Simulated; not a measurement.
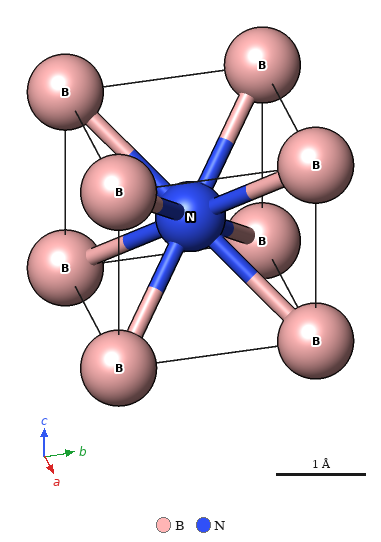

Figure 1. The structure (ball-and-stick view of the cell of the calculation, seen at an oblique angle). An atom can appear more than once, as a periodic image. Near neighbours in the periodic cell (some may lie outside the picture): B has 8 N at 2.00 Å; N has 8 B at 2.00 Å.

**Single-point calculation of BN**

- system: BN (Pm-3m, 2 atoms in the cell)
- method: DFT, LDA, plane waves, PAW, no spin polarisation

The structure was built on a prototype by a generator. Some settings of this run were made unusual or wrong on purpose. The geometry comes from this level: r2SCAN.

Output
```
Engine: dft, x86_64-unknown-linux-gnu
Pseudopotentials: kind: paw
Pseudopotential: B, paw, valence charge 3, recommended cutoff 420 eV (normal), B.paw
Pseudopotential: N, paw, valence charge 5, recommended cutoff 420 eV (normal), N.paw
Functional definition: SPW92
  exchange = slater_x
  correlation = pw_c
Crystal: 2 atoms, lattice volume = 12.403 Å³
Basis set: ecut = 420 eV, 251 PW (Γ)
Bands: 8, of which v1, the nominal top of the filled ones, is band 4 counted from 1 (3 counted from 0)
Symmetry: 48 space group operations
Space group: Pm-3m (ITA 221), of the structure as read, at distance tolerance 2.3e-5 Å
k-points: 35 of 512
Non-local potential: B, projectors of the file, l = 0: 2, l = 1: 2, l = 2: 1
Non-local potential: N, projectors of the file, l = 0: 2, l = 1: 2, l = 2: 1
PAW form: soft (Blöchl's): semilocal exchange-correlation on the pseudo side does not see the compensation charge
PAW frozen core: B, regenerated for the run's functional, and the local potential with it (the file was generated under x = pbe(κ = 0.804, μ = 0.2195149727645171), c = pbe(β = 0.06672455060314922))
PAW frozen core: N, regenerated for the run's functional, and the local potential with it (the file was generated under x = pbe(κ = 0.804, μ = 0.2195149727645171), c = pbe(β = 0.06672455060314922))
PAW one-centre angular grid: B, 110 points (default); XC on 64 Gauss nodes
PAW one-centre angular grid: N, 110 points (default); XC on 64 Gauss nodes
Initial density: superposition of atomic densities (neutral atoms: chi_scale 0, normalization atom), corrected by the library's trained network
Initial wavefunctions: pseudopotential atomic-orbital guess
Functional: x = slater, c = lda
SCF iter   1: F=—  HF=-518.900697 eV  |F-HF|=—  |Δ(HF+E_count)|=         —  Δρ=1.17e-2  dr2=1.69e-2  ethr=1.77e-3  ⟨swp⟩=4.5  Hψ=1748  notcnv=0
preconditioner: auto → none  [insulator: Δε(μ)=0.126 eV  Ē_g=13.824 eV  σ=0.020 eV  W_gap=0.88  n_scr=0 (ndim 8)  ℏωp=29.8 eV  f_vac=0.000  D(μ)=0.70/eV (n_scr^D=6)  ε∞_Penn≈5.7]
SCF iter   2: F=—  HF=-518.897520 eV  |F-HF|=—  |Δ(HF+E_count)|=   3.18e-3  Δρ=5.33e-3  dr2=3.54e-3  ethr=2.11e-4  ⟨swp⟩=1.2  Hψ=572  notcnv=0
SCF iter   3: F=—  HF=-518.896692 eV  |F-HF|=—  |Δ(HF+E_count)|=   8.28e-4  Δρ=5.83e-4  dr2=4.06e-5  ethr=4.42e-5  ⟨swp⟩=2.1  Hψ=418  notcnv=0  defer=2
SCF iter   4: F=—  HF=-518.896679 eV  |F-HF|=—  |Δ(HF+E_count)|=   1.25e-5  Δρ=7.01e-5  dr2=4.24e-7  ethr=5.07e-7  ⟨swp⟩=1.1  Hψ=289  notcnv=0  defer=2
SCF iter   5: F=—  HF=-518.896679 eV  |F-HF|=—  |Δ(HF+E_count)|=   7.42e-7  Δρ=9.55e-6  dr2=8.65e-9  ethr=5.29e-9  ⟨swp⟩=2.2  Hψ=373  notcnv=0  defer=2
SCF iter   6: F=—  HF=-518.896679 eV  |F-HF|=—  |Δ(HF+E_count)|=   1.82e-9  Δρ=1.74e-6  dr2=3.89e-10  ethr=1.08e-10  ⟨swp⟩=1.4  Hψ=322  notcnv=0  defer=2
SCF iter   7: F=—  HF=-518.896679 eV  |F-HF|=—  |Δ(HF+E_count)|=  1.26e-10  Δρ=3.49e-7  dr2=1.42e-11  ethr=4.87e-12  ⟨swp⟩=1.2  Hψ=301  notcnv=0  defer=2
SCF iter   8: F=-518.896679 eV  HF=-518.896679 eV  |F-HF|=1.14e-13  |Δ(HF+E_count)|=  4.09e-12  Δρ=2.76e-9  dr2=4.82e-16  ethr=1.00e-12  ⟨swp⟩=2.1  Hψ=565  notcnv=0
SCF 1 converged in 8 iterations: F = -518.896679 eV  dr2 = 4.82e-16
  greatest PAW one-centre occupation: 0.833 electrons in one spin orbital (limit 2), on the N atom at site 1 (counted from 0), in its partial waves of l = 0
NSCF: frozen V_eff on 35 k-points
Optics k sum: 0 of 35 k-points
Optics k sum: 2 of 35 k-points
Optics k sum: 4 of 35 k-points
Optics k sum: 6 of 35 k-points
Optics k sum: 7 of 35 k-points
Optics k sum: 9 of 35 k-points
Optics k sum: 11 of 35 k-points
Optics k sum: 13 of 35 k-points
Optics k sum: 14 of 35 k-points
Optics k sum: 16 of 35 k-points
Optics k sum: 18 of 35 k-points
Optics k sum: 20 of 35 k-points
Optics k sum: 21 of 35 k-points
Optics k sum: 23 of 35 k-points
Optics k sum: 25 of 35 k-points
Optics k sum: 27 of 35 k-points
Optics k sum: 28 of 35 k-points
Optics k sum: 30 of 35 k-points
Optics k sum: 32 of 35 k-points
Optics k sum: 34 of 35 k-points
Optics k sum: 35 of 35 k-points
Optics k sum: 0 of 35 k-points
Optics k sum: 2 of 35 k-points
Optics k sum: 4 of 35 k-points
Optics k sum: 6 of 35 k-points
Optics k sum: 7 of 35 k-points
Optics k sum: 9 of 35 k-points
Optics k sum: 11 of 35 k-points
Optics k sum: 13 of 35 k-points
Optics k sum: 14 of 35 k-points
Optics k sum: 16 of 35 k-points
Optics k sum: 18 of 35 k-points
Optics k sum: 20 of 35 k-points
Optics k sum: 21 of 35 k-points
Optics k sum: 23 of 35 k-points
Optics k sum: 25 of 35 k-points
Optics k sum: 27 of 35 k-points
Optics k sum: 28 of 35 k-points
Optics k sum: 30 of 35 k-points
Optics k sum: 32 of 35 k-points
Optics k sum: 34 of 35 k-points
Optics k sum: 35 of 35 k-points
Optics k sum: 0 of 35 k-points
Optics k sum: 2 of 35 k-points
Optics k sum: 4 of 35 k-points
Optics k sum: 6 of 35 k-points
Optics k sum: 7 of 35 k-points
Optics k sum: 9 of 35 k-points
Optics k sum: 11 of 35 k-points
Optics k sum: 13 of 35 k-points
Optics k sum: 14 of 35 k-points
Optics k sum: 16 of 35 k-points
Optics k sum: 18 of 35 k-points
Optics k sum: 20 of 35 k-points
Optics k sum: 21 of 35 k-points
Optics k sum: 23 of 35 k-points
Optics k sum: 25 of 35 k-points
Optics k sum: 27 of 35 k-points
Optics k sum: 28 of 35 k-points
Optics k sum: 30 of 35 k-points
Optics k sum: 32 of 35 k-points
Optics k sum: 34 of 35 k-points
Optics k sum: 35 of 35 k-points
Optics k sum: 0 of 35 k-points
Optics k sum: 2 of 35 k-points
Optics k sum: 4 of 35 k-points
Optics k sum: 6 of 35 k-points
Optics k sum: 7 of 35 k-points
Optics k sum: 9 of 35 k-points
Optics k sum: 11 of 35 k-points
Optics k sum: 13 of 35 k-points
Optics k sum: 14 of 35 k-points
Optics k sum: 16 of 35 k-points
Optics k sum: 18 of 35 k-points
Optics k sum: 20 of 35 k-points
Optics k sum: 21 of 35 k-points
Optics k sum: 23 of 35 k-points
Optics k sum: 25 of 35 k-points
Optics k sum: 27 of 35 k-points
Optics k sum: 28 of 35 k-points
Optics k sum: 30 of 35 k-points
Optics k sum: 32 of 35 k-points
Optics k sum: 34 of 35 k-points
Optics k sum: 35 of 35 k-points
Optics k sum: 0 of 35 k-points
Optics k sum: 2 of 35 k-points
Optics k sum: 4 of 35 k-points
Optics k sum: 6 of 35 k-points
Optics k sum: 7 of 35 k-points
Optics k sum: 9 of 35 k-points
Optics k sum: 11 of 35 k-points
Optics k sum: 13 of 35 k-points
Optics k sum: 14 of 35 k-points
Optics k sum: 16 of 35 k-points
Optics k sum: 18 of 35 k-points
Optics k sum: 20 of 35 k-points
Optics k sum: 21 of 35 k-points
Optics k sum: 23 of 35 k-points
Optics k sum: 25 of 35 k-points
Optics k sum: 27 of 35 k-points
Optics k sum: 28 of 35 k-points
Optics k sum: 30 of 35 k-points
Optics k sum: 32 of 35 k-points
Optics k sum: 34 of 35 k-points
Optics k sum: 35 of 35 k-points
output.optics: what the bands over the 24 summed would add to eps1, eps2 and the energy-loss function is held between a lower and an upper bound (3 Lanczos steps). eps1, eps2 and their loss function (loss_summed_bands) are given on every row as the summed bands alone make them. Along an axis, on a row where the two bounds hold the loss function to about 1 % of the greater of itself and 0.5 % of |1/eps|, its cell (loss_completed) is given, with the completed eps1 and eps2 that it is formed of (a cell that is left empty reads nan in the table and null in the record). The two bounds hold it so along every axis on all 296 rows up to 30.000 eV. The run works to bound the rows up to 30.000 eV and no higher ones: a peak of the loss function over that energy may be left empty with no warning. To have the run work for it, set output.optics.bands.spectra_wanted_up_to to a higher energy. perfect_screening_sum, loss_f_sum_n_eff and, beside carriers, perfect_screening_limit are those of loss_summed_bands: over the bounded function the two sums would run over rows that are not all bounded, and lack what the bands left out lay past the top of the energy grid. Bounded is said of the bands left out alone, which are those that the basis at basis.ecutwfc holds: it says nothing of that cutoff, of the k-point mesh, of what the sum inside its cells errs by (eps2_relative_error), of the factors of all_electron_strengths, nor of how far the SCF is converged. The bands left out are taken at the k-points, and what their mean over the points' cells stands off that by is in neither bound: the run's estimate of it, which the test of a row counts in, is 0.04 % of |eps| at the most among the values given; where the mean stood off by over 0.5 % the points' spread read 0.1 to 3 times that
SCF converged after 8 iterations
Free energy (F): -518.896679 eV
Harris-Foulkes:  -518.896679 eV  (|F-HF|=1.14e-13)
Internal energy: -518.895802 eV  (E = F + TS)
E sigma→0 (E₀):  -518.896240 eV
Entropy (-TS):   -0.000877 eV (-0.438 meV/atom)
Fermi energy:    12.611522 eV
--- Per-component energies (eV) ---
  E_band       = 36.077950
  E_kinetic    = 171.331390
  E_local      = -131.685356  (includes V_loc(G=0)·N_el)
  E_nonlocal   = 60.221909
  E_hartree    = 34.947166
  E_xc         = -90.062219
  E_vxc        = -112.310726  (∫ρ·V_xc dr)
  E_paw        = -188.897492  (= ΣΔE_a)
  E_vpaw       = -21.373684  (= ΣTr[D̂ρ^β])
  E_aug_tail   = 0.000085  (compensation charges beyond the density's cutoff)
  E_ewald      = -374.877164
  E_core_change = 0.125878  (= ΣΔE_core)
  E_smearing   = -0.000877  (= −TS)
  E_closure    = -0.000000  (closes the sum)
  Σ components = -518.896679   (vs F -518.896679, Δ=0.00e0)
--- Band table (eV; the first three rows and the last of 35) ---
  k-point 0: bands = ["-8.5471", "10.3642", "10.3642", "10.3642", "14.3373", "23.3734", "23.3734", "23.3734"]
  k-point 1: bands = ["-8.2136", "8.2624", "10.6455", "10.6455", "15.1189", "22.3713", "22.8996", "22.8996"]
  k-point 2: bands = ["-7.2415", "4.6979", "11.4301", "11.4301", "15.9347", "21.2651", "21.6172", "21.6172"]
  k-point 34: bands = ["1.8561", "7.5678", "7.5678", "7.5678", "11.0056", "11.0056", "11.0056", "15.7417"]
```

File optics_head.txt
```
# E[eV]	eps2_interband_xx	eps2_interband_yy	eps2_interband_zz	eps2_interband_xy	eps2_interband_xz	eps2_interband_yz	eps1_interband_xx	eps1_interband_yy	eps1_interband_zz	eps1_interband_xy	eps1_interband_xz	eps1_interband_yz	eps2_xx	eps2_yy	eps2_zz	eps2_xy	eps2_xz	eps2_yz	eps1_xx	eps1_yy	eps1_zz	eps1
# format = dft-optics/6
# intraband_term = drude
# n_periodic_directions = 3
# eps1_interband_at_0(xx yy zz xy xz yz) = 12.296218 12.296218 12.296218 0.000000 0.000000 -0.000000
# eps1_interband_at_0_completed(xx yy zz) = 12.306832 12.306832 12.306832
# k_sum = mesh_cells
# eps2_relative_error = 0.0000
# drude_weight_relative_error = 0.0500
# eps1_interband_at_0_relative_error = 0.0500
# f_sum_interband_n_eff(xx yy zz) = 5.594575 5.594575 5.594575
# f_sum_interband_n_eff_momentum_only(xx yy zz) = 6.002099 6.002099 6.002099
# fermi_ev = 12.489930
# fermi_mp_grid = 8 8 8
# fermi_mp_shift = 0 0 0
# occupation_method = fermi_dirac
# smearing_width_ev = 2e-2
# drude_damping_ev = 2e-1
# drude_plasma_energy_squared_ev2(xx yy zz xy xz yz) = 159.973986 159.973986 159.973986 0.000000 0.000000 0.000000
# drude_plasma_energy_ev(xx yy zz) = 12.648082 12.648082 12.648082
# f_sum_intraband_n_eff(xx yy zz) = 1.439056 1.439056 1.439056
# unresolved_interband_energy_squared_ev2(xx yy zz xy xz yz) = 0.000000 0.000000 0.000000 0.000000 0.000000 0.000000
# f_sum_unresolved_interband_n_eff(xx yy zz) = 0.000000 0.000000 0.000000
# f_sum_n_eff(xx yy zz) = 7.033630 7.033630 7.033630 of n_electrons = 8.000000
# loss_f_sum_n_eff(xx yy zz) = 7.030464 7.030464 7.030464
# perfect_screening_sum(xx yy zz) = 0.999995 0.999995 0.999995
# perfect_screening_sum_on_rows(xx yy zz) = 0.999995 0.999995 0.999995
# perfect_screening_limit(xx yy zz) = 1.000000 1.000000 1.000000
# the maxima of the summed bands' own loss function (the loss_summed_bands columns) are measured between the rows too: peak_sampling_summed_bands says what part of their heights the rows count for, and missed_extrema_summed_bands lists those of which they count for under four fifths, the half width
# peak_sampling_summed_bands_xx(least_part_sampled least_sampled_at_ev n_extrema n_missed) = none
# peak_sampling_summed_bands_yy(least_part_sampled least_sampled_at_ev n_extrema n_missed) = none
# peak_sampling_summed_bands_zz(least_part_sampled least_sampled_at_ev n_extrema n_missed) = none
# peak_sampling_completed and missed_extrema_completed say the same of the loss function that is bounded in the bands left out (the loss_completed columns), of its maxima between two points that are bounded alone
# peak_sampling_completed_xx(least_part_sampled least_sampled_at_ev n_extrema n_missed) = none
# peak_sampling_completed_yy(least_part_sampled least_sampled_at_ev n_extrema n_missed) = none
# peak_sampling_completed_zz(least_part_sampled least_sampled_at_ev n_extrema n_missed) = none
# n_bands = 24
# n_bands_set_by = photon_energy
# the loss_summed_bands columns' heights are not shown to be converged in n_bands (drawn for output.optics.bands)
# valid_up_to_ev = 43.238796
# evaluated_top_ev = 111.500000
# all_electron_strengths = true
# band_completion = completed
# the eps1, eps2 and loss_summed_bands columns, and eps_inf_summed_bands or eps1_interband_at_0, are the summed bands' own on every row. eps_inf is eps_inf_completed where that is given along all three axes. loss_summed_bands is the loss function of that eps1 and eps2 (beside carriers the total's).
# response = whole
# tolerance = 0.01
# method = lanczos_chains
# lanczos_steps = 3
# chains_run = together
# ended_by = wanted_rows_settled
# boundable_up_to_ev = 43.238796
# wanted_up_to_ev = 30.000000
# the run works to bound the rows up to wanted_up_to_ev and no higher ones, so that a peak of the completed columns over that energy may read nan with no warning: a higher spectra_wanted_up_to under output.optics.bands (a deck at auto types it in the place of auto) has the run work for it too
# change_inside_cells = 0.0004 (estimated)
# the bands left out are taken at the k-points, and what their mean over the points' cells stands off that by is in neither bound: this much, as a part of |eps| at the most among the values given, which the test of a row counts in (under method = linear_solves it holds an estimate of how far a sum a
# bound_at_0(xx yy zz) = bounded bounded bounded
# rows_by_bound_xx(bounded bounds_too_wide limited_by_band_error limited_by_mesh_spread above_boundable_range not_finite) = 296 0 0 0 0 0
# rows_by_bound_yy(bounded bounds_too_wide limited_by_band_error limited_by_mesh_spread above_boundable_range not_finite) = 296 0 0 0 0 0
# rows_by_bound_zz(bounded bounds_too_wide limited_by_band_error limited_by_mesh_spread above_boundable_range not_finite) = 296 0 0 0 0 0
# bounded_ranges_ev_xx = 0.500000-30.000000
# bounded_ranges_ev_yy = 0.500000-30.000000
# bounded_ranges_ev_zz = 0.500000-30.000000
```

The run was set up as follows.

Input file
```yaml
crystal:
  lattice:
    - [2.3148041859, 0.0, 0.0]
    - [0.0, 2.3148041859, 0.0]
    - [0.0, 0.0, 2.3148041859]
  atoms:
    - { symbol: B, position: [0.0, 0.0, 0.0] }
    - { symbol: "N", position: [0.5, 0.5, 0.5] }
kpoints:
  mp_grid: { grid: [8, 8, 8] }
hamiltonian:
  xc: lda
scf:
  occupations: { method: fermi_dirac, width: 0.02 }
output:
  optics:
    e_range: [0.5, 30]
    de: 0.1
    sigma: 5
    scissors: 0
    scheme: gaussian
    drude_damping: 0.2
    bands: { spectra_wanted_up_to: 30 }
```

Command:
```bash
dft run input.yaml --threads 4 --pin off --max-ram 3686MiB --backend cpu --events-out ev --progress --plain --runs-dir out
```

Outcome

| quantity | value |
| --- | --- |
| outcome | converged |
| space group (tolerance 0.01 Å) | Pm-3m (221) |
| electrons treated | 8 |
| free energy | −518.8967 eV |
| Fermi energy | 12.612 eV |
| band gap | none (metallic) |
| hardware | 4 threads of Intel Xeon (Granite Rapids), 32 GiB of memory available, shared host |
| wall time | 3 s (CPU time 11 s) |
| peak memory | 0.6 GiB |

What went wrong

Some settings of this run were drawn to be unusual or wrong. It converged; results that depend on the unusual settings are not reference values. The program warns: the optical spectrum is taken on partly filled bands.
